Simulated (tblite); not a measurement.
# One shape, several levels: C2H6BF (BMe2F)

Aim: a comparison of 3 runs (GFN2-xTB, GFN1-xTB, IPEA1-xTB) of C2H6BF (BMe2F). 

The results are computed with tblite 0.8.0.

19 further runs of the same task are left out: 19 set aside as unsound or not needed.

## Step 1: The system as given

C2H6BF has 10 atoms, charge 0, and is taken as a singlet. SMILES: `CB(C)F`. The C2–H5 distance was set to 1.956 Å, away from the relaxed value. At this shape a bond of the SMILES string is far longer than usual.

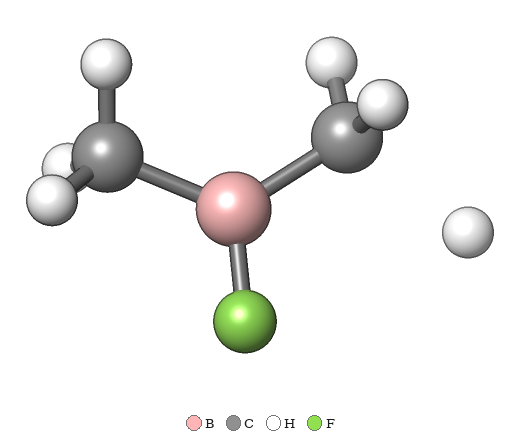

The structure, seen from a chosen angle (boron pink, carbon grey, hydrogen white, fluorine green).

## Step 2: Energy and gradient at GFN2-xTB (run 1)

input.xyz

```xyz
10
start geometry
B     -0.584984     0.226762     0.385437
C      0.992136     0.153242     0.408507
H      1.336696     0.101092     1.441467
H      1.464326     1.024732    -0.035143
H      1.667510    -1.450080    -0.485890
C     -1.417244     1.568282     0.393867
H     -1.661624     1.844982    -0.631693
H     -0.875854     2.403302     0.827067
H     -2.363904     1.457542     0.918107
F     -1.258534    -0.916608     0.355827
```

calc.py

```python
"""GFN2-xTB energy and gradient"""
import json
import numpy as np
from tblite.interface import Calculator
from tblite.interface import symbols_to_numbers

symbols = list(map(str, np.loadtxt("input.xyz", skiprows=2, usecols=0, dtype=str, ndmin=1)))
numbers = np.array(symbols_to_numbers(symbols))
positions = np.loadtxt("input.xyz", skiprows=2, usecols=(1, 2, 3), ndmin=2) / 0.5291772

calculator = Calculator("GFN2-xTB", numbers, positions, charge=0, uhf=0)
calculator.set("accuracy", 0.1)
wfn = calculator.singlepoint()

print(f"total energy: {wfn.get('energy') * 27.211386:.8f} eV")
eps = np.atleast_2d(wfn.get("orbital-energies")) * 27.211386
occ = np.atleast_2d(wfn.get("orbital-occupations"))
filled = occ.sum(axis=0) if eps.shape[0] == 1 else occ[0]
homo = np.nonzero(filled > 0.5)[0].max()
print("  MO   occupation   energy/eV")
for i in range(max(0, homo - 4), min(eps.shape[1], homo + 5)):
    print(f"{i + 1:4d} {filled[i]:10.4f} {eps[0, i]:12.4f}")
mu = wfn.get("dipole") * 2.541746
print(f"Dipole moment: {np.linalg.norm(mu):.4f} D, components " + " ".join(f"{c:.4f}" for c in mu))
q = wfn.get("charges")
g = wfn.get("gradient")
print("atom     charge      dE/dx        dE/dy        dE/dz   (Eh/bohr)")
for i, s in enumerate(symbols):
    print(f"{s:<2}{i + 1:<3} {q[i]:9.4f} {g[i, 0]:12.7f} {g[i, 1]:12.7f} {g[i, 2]:12.7f}")
print(f"gradient norm {np.linalg.norm(g):.6f} Eh/bohr")
out = {k: np.asarray(wfn.get(k)).tolist() for k in ("energy", "gradient", "charges", "dipole", "orbital-energies", "orbital-occupations")}
out.update(symbols=symbols, positions=(positions * 0.529177210903).tolist())
json.dump(out, open("results.json", "w"))
```

On the command line:

```sh
$ python calc.py
```

Output:

```text
------------------------------------------------------------
  cycle        total energy    energy error   density error
------------------------------------------------------------
      1     -13.07824829840  -1.3202411E+01   2.2124600E-01
      2     -13.19777332738  -1.1952503E-01   1.5209960E-01
      3     -13.20585223814  -8.0789108E-03   7.3672918E-02
      4     -13.22310616380  -1.7253926E-02   3.0315660E-02
      5     -13.22946466034  -6.3584965E-03   1.3146172E-02
      6     -13.22947704701  -1.2386665E-05   7.5498575E-03
      7     -13.23016832525  -6.9127824E-04   1.7083967E-03
      8     -13.23018405818  -1.5732933E-05   2.3452135E-04
      9     -13.23018386401   1.9416731E-07   2.4895594E-04
     10     -13.23018438508  -5.2106760E-07   8.8848881E-05
     11     -13.23018448922  -1.0413613E-07   7.3309925E-06
     12     -13.23018448947  -2.5449864E-10   4.6572454E-06
     13     -13.23018448970  -2.2953195E-10   7.4973730E-07
------------------------------------------------------------

 total:                                   0.005 sec
total energy: -360.01165700 eV
  MO   occupation   energy/eV
   8     2.0000     -12.9673
   9     2.0000     -12.8003
  10     2.0000     -12.5684
  11     2.0000     -11.6448
  12     2.0000     -10.8373
  13     0.0000      -7.7839
  14     0.0000      -5.9245
  15     0.0000       3.6701
  16     0.0000       4.6441
Dipole moment: 2.3227 D, components 0.2188 2.2623 0.4790
atom     charge      dE/dx        dE/dy        dE/dz   (Eh/bohr)
B 1      0.3791   -0.0084677    0.0148348    0.0062966
C 2     -0.1377   -0.0039351    0.0257492    0.0150880
H 3      0.0652   -0.0047098    0.0113664    0.0057966
H 4      0.0536   -0.0052168    0.0088754    0.0065843
H 5     -0.0631    0.0229820   -0.0571910   -0.0321803
C 6     -0.2000   -0.0011909   -0.0017017   -0.0001271
H 7      0.0652   -0.0003677    0.0003771    0.0000486
H 8      0.0436    0.0000571   -0.0009311   -0.0001597
H 9      0.0576   -0.0007781    0.0006634   -0.0000745
F 10    -0.2635    0.0016270   -0.0020424   -0.0012724
gradient norm 0.080134 Eh/bohr
```

Run time: 0.29 s. Hardware: 1 thread of Intel Xeon at 2.70GHz, shared host.

## Step 3: Energy and gradient at GFN1-xTB (run 2)

calc.py

```python
import json
import numpy as np
from tblite.interface import Calculator

symbols = ["B", "C", "H", "H", "H", "C", "H", "H", "H", "F"]
numbers = np.array([5, 6, 1, 1, 1, 6, 1, 1, 1, 9])
positions = np.array([  # bohr
    [-1.105460, 0.428518, 0.728370],
    [1.874865, 0.289585, 0.771966],
    [2.525989, 0.191036, 2.723978],
    [2.767175, 1.936463, -0.066411],
    [3.151137, -2.740254, -0.918199],
    [-2.678203, 2.963623, 0.744301],
    [-3.140014, 3.486511, -1.193727],
    [-1.655124, 4.541583, 1.562930],
    [-4.467131, 2.754355, 1.734971],
    [-2.378285, -1.732138, 0.672416],
])

xtb = Calculator("GFN1-xTB", numbers, positions, charge=0, uhf=0)
xtb.set("accuracy", 0.1)
res = xtb.singlepoint()

print(f"total energy: {res.get('energy') * 2625.4996:.8f} kJ/mol")
eps = np.atleast_2d(res.get("orbital-energies")) * 27.211386
occ = np.atleast_2d(res.get("orbital-occupations"))
filled = occ.sum(axis=0) if eps.shape[0] == 1 else occ[0]
homo = np.nonzero(filled > 0.5)[0].max()
print(f"HOMO {eps[0, homo]:.4f} eV")
if homo + 1 < eps.shape[1]:
    print(f"LUMO {eps[0, homo + 1]:.4f} eV, gap {eps[0, homo + 1] - eps[0, homo]:.4f} eV")
mu = res.get("dipole") * 2.541746
print(f"dipole: {np.linalg.norm(mu):.4f} D, components " + " ".join(f"{c:.4f}" for c in mu))
q = res.get("charges")
g = res.get("gradient")
print("atom     charge      dE/dx        dE/dy        dE/dz   (Eh/bohr)")
for i, s in enumerate(symbols):
    print(f"{s:<2}{i + 1:<3} {q[i]:9.4f} {g[i, 0]:12.7f} {g[i, 1]:12.7f} {g[i, 2]:12.7f}")
print(f"gradient norm {np.linalg.norm(g):.6f} Eh/bohr")
out = {k: np.asarray(res.get(k)).tolist() for k in ("energy", "gradient", "charges", "dipole", "orbital-energies", "orbital-occupations")}
out.update(symbols=symbols, positions=(positions * 0.529177210903).tolist())
json.dump(out, open("results.json", "w"))
```

On the command line:

```sh
$ python calc.py
```

Output:

```text
------------------------------------------------------------
  cycle        total energy    energy error   density error
------------------------------------------------------------
      1     -13.90472110837  -1.4033315E+01   5.5146147E-01
      2     -13.94958021339  -4.4859105E-02   3.3736657E-01
      3     -13.93925877949   1.0321434E-02   9.7918552E-02
      4     -13.95303019076  -1.3771411E-02   3.3691041E-02
      5     -13.95377298518  -7.4279442E-04   5.3044381E-03
      6     -13.95378602839  -1.3043211E-05   4.7833388E-03
      7     -13.95382543225  -3.9403864E-05   1.6446635E-04
      8     -13.95382546393  -3.1679736E-08   1.9246656E-05
      9     -13.95382546154   2.3960034E-09   4.3233449E-05
     10     -13.95382546427  -2.7313938E-09   6.3259997E-06
     11     -13.95382546433  -6.4570571E-11   2.6818601E-07
------------------------------------------------------------

 total:                                   0.008 sec
total energy: -36635.76317508 kJ/mol
HOMO -11.9710 eV
LUMO -8.4532 eV, gap 3.5178 eV
dipole: 2.0656 D, components 0.5162 1.9783 0.2943
atom     charge      dE/dx        dE/dy        dE/dz   (Eh/bohr)
B 1      0.4156   -0.0184333   -0.0058597    0.0042170
C 2     -0.1523   -0.0041747    0.0412679    0.0220627
H 3      0.0489   -0.0033238    0.0093722    0.0035225
H 4      0.0350   -0.0030723    0.0059116    0.0063397
H 5     -0.0063    0.0259465   -0.0636942   -0.0356248
C 6     -0.1973   -0.0011696    0.0041087    0.0009080
H 7      0.0571   -0.0005620    0.0006991    0.0018194
H 8      0.0392   -0.0022102   -0.0006147   -0.0012829
H 9      0.0532    0.0002638    0.0015493   -0.0011879
F 10    -0.2930    0.0067355    0.0072600   -0.0007737
gradient norm 0.094483 Eh/bohr
```

It took 0.37 s on 1 thread of Intel Xeon at 2.70GHz, shared host.

## Step 4: Energy and forces at IPEA1-xTB (run 3)

start.xyz

```xyz
10

B     -0.584984     0.226762     0.385437
C      0.992136     0.153242     0.408507
H      1.336696     0.101092     1.441467
H      1.464326     1.024732    -0.035143
H      1.667510    -1.450080    -0.485890
C     -1.417244     1.568282     0.393867
H     -1.661624     1.844982    -0.631693
H     -0.875854     2.403302     0.827067
H     -2.363904     1.457542     0.918107
F     -1.258534    -0.916608     0.355827
```

run.py

```python
import json
import numpy as np
from tblite.interface import Calculator
from tblite.interface import symbols_to_numbers

symbols = list(map(str, np.loadtxt("start.xyz", skiprows=2, usecols=0, dtype=str, ndmin=1)))
numbers = np.array(symbols_to_numbers(symbols))
positions = np.loadtxt("start.xyz", skiprows=2, usecols=(1, 2, 3), ndmin=2) / 0.529177210903

xtb = Calculator("IPEA1-xTB", numbers, positions, charge=0, uhf=0)
xtb.set("verbosity", 0)
xtb.set("accuracy", 0.1)
xtb.add("spin-polarization", 1.0)
wfn = xtb.singlepoint()

print(f"Total energy: {wfn.get('energy') * 627.5095:.8f} kcal/mol")
eps = np.atleast_2d(wfn.get("orbital-energies")) * 27.211386
occ = np.atleast_2d(wfn.get("orbital-occupations"))
filled = occ.sum(axis=0) if eps.shape[0] == 1 else occ[0]
homo = np.nonzero(filled > 0.5)[0].max()
print(f"HOMO {eps[0, homo]:.4f} eV")
if homo + 1 < eps.shape[1]:
    print(f"LUMO {eps[0, homo + 1]:.4f} eV, gap {eps[0, homo + 1] - eps[0, homo]:.4f} eV")
mu = wfn.get("dipole") * 2.541746
print(f"|mu|: {np.linalg.norm(mu):.4f} D, components " + " ".join(f"{c:.4f}" for c in mu))
q = wfn.get("charges")
g = wfn.get("gradient")
print("atom     charge      dE/dx        dE/dy        dE/dz   (Eh/bohr)")
for i, s in enumerate(symbols):
    print(f"{s:<2}{i + 1:<3} {q[i]:9.4f} {g[i, 0]:12.7f} {g[i, 1]:12.7f} {g[i, 2]:12.7f}")
print(f"gradient norm {np.linalg.norm(g):.6f} Eh/bohr")
out = {k: np.asarray(wfn.get(k)).tolist() for k in ("energy", "gradient", "charges", "dipole", "orbital-energies", "orbital-occupations")}
out.update(symbols=symbols, positions=(positions * 0.529177210903).tolist())
json.dump(out, open("results.json", "w"))
```

On the command line:

```sh
$ python run.py
```

Output:

```text
Total energy: -9467.09417642 kcal/mol
HOMO -12.1149 eV
LUMO -8.1616 eV, gap 3.9533 eV
|mu|: 2.8187 D, components 0.4076 2.7342 0.5504
atom     charge      dE/dx        dE/dy        dE/dz   (Eh/bohr)
B 1      0.0833   -0.0184732    0.0215805    0.0096832
C 2     -0.0634   -0.0030196    0.0449456    0.0274661
H 3      0.0489   -0.0097214    0.0126304    0.0022242
H 4      0.0319   -0.0117619    0.0071664    0.0080226
H 5     -0.0045    0.0324748   -0.0783630   -0.0442029
C 6     -0.0953   -0.0017601    0.0025032   -0.0033672
H 7      0.0577    0.0022840   -0.0032058    0.0064845
H 8      0.0406   -0.0012898   -0.0090992   -0.0022137
H 9      0.0437    0.0061739   -0.0016295   -0.0025833
F 10    -0.1428    0.0050933    0.0034714   -0.0015135
gradient norm 0.116628 Eh/bohr
```

It took 0.37 s on 1 thread of Intel Xeon at 2.70GHz, shared host.

## Step 5: All runs side by side

```csv
run,level,spin polarization,energy (Eh),dipole moment (D),HOMO energy (eV),LUMO energy (eV),wall time
1,GFN2-xTB,–,-13.230184,2.32,-10.84,-7.78,0.29 s
2,GFN1-xTB,–,-13.953825,2.07,-11.97,-8.45,0.37 s
3,IPEA1-xTB,1,-15.086774,2.82,-12.11,-8.16,0.37 s
```

## Step 6: Outcome

| quantity | value |
| --- | --- |
| run 3: total energy | -15.08677 Eh |
| run 3: dipole moment | 2.82 D |
| run 3: HOMO energy | -12.11 eV |
| run 3: LUMO energy | -8.16 eV |
| run 3: HOMO–LUMO gap | 3.95 eV |
| run 3: largest force on an atom | 4.919 eV/Å |

What this shows: The dipole moment (its size) runs from 2.07 D (GFN1-xTB) to 2.82 D (IPEA1-xTB). The HOMO–LUMO gap runs from 3.05 eV (GFN2-xTB) to 3.95 eV (IPEA1-xTB). Force-field and semi-empirical energies have zeros of their own, so their totals don't compare. All runs together took 1 s, the longest 0.37 s.
